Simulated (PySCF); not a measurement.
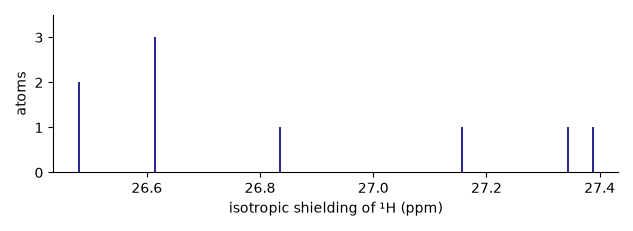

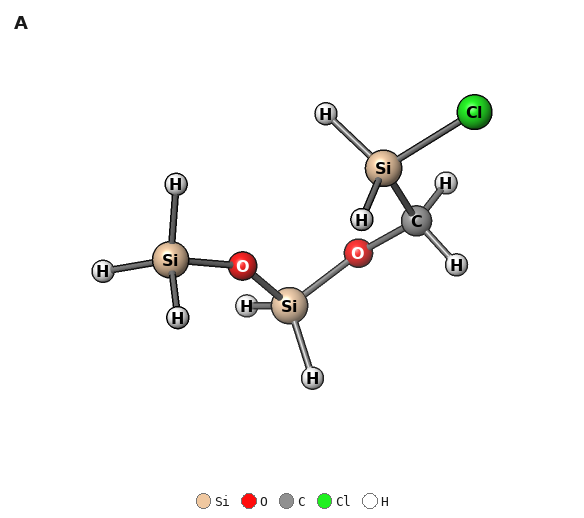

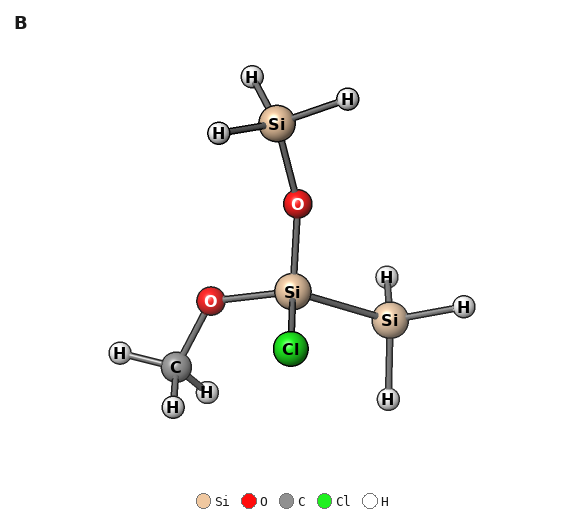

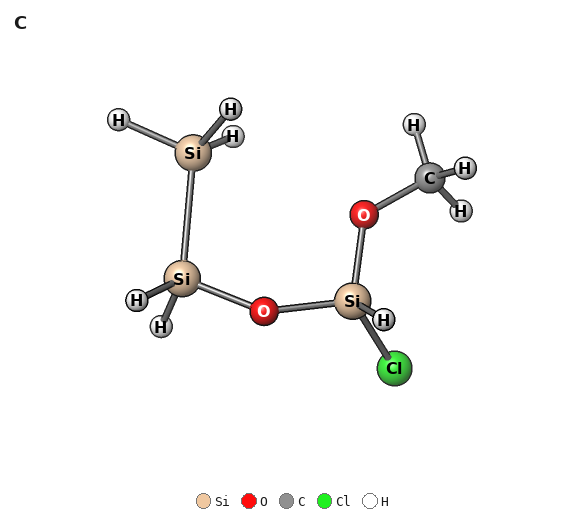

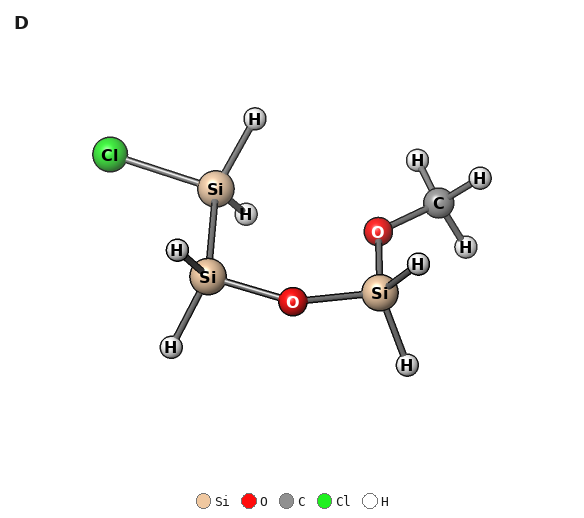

The sticks are computed shieldings of one of the molecules, for one fixed geometry (GFN2-xTB) with near-equal lines merged to their mean. Low shielding means a high chemical shift. Method: GIAO PBE0/pcSseg-1 NMR shielding, non-relativistic, gas phase (PySCF 2.14.0).

Match the spectrum to a structure.

A, `[SiH3]O[SiH2]OC[SiH2]Cl`. Its 9 H atoms give lines at 26.48 (2 atoms), 26.62 (3 atoms), 26.84, 27.16, 27.34, 27.39 ppm.

The geometry is semi-empirical. Around Si such bond lengths and angles can be off by a tenth of an ångström or more and by several degrees, and values that hang on the shape move with them.

Run times: 4 timed runs behind this (PBE0/pcSseg-1 NMR shielding; inputs of 16 atoms) took 45 to 58 s of wall time each, on one thread of Intel Xeon Platinum 8259CL. The hosts were shared, so the times are rough.
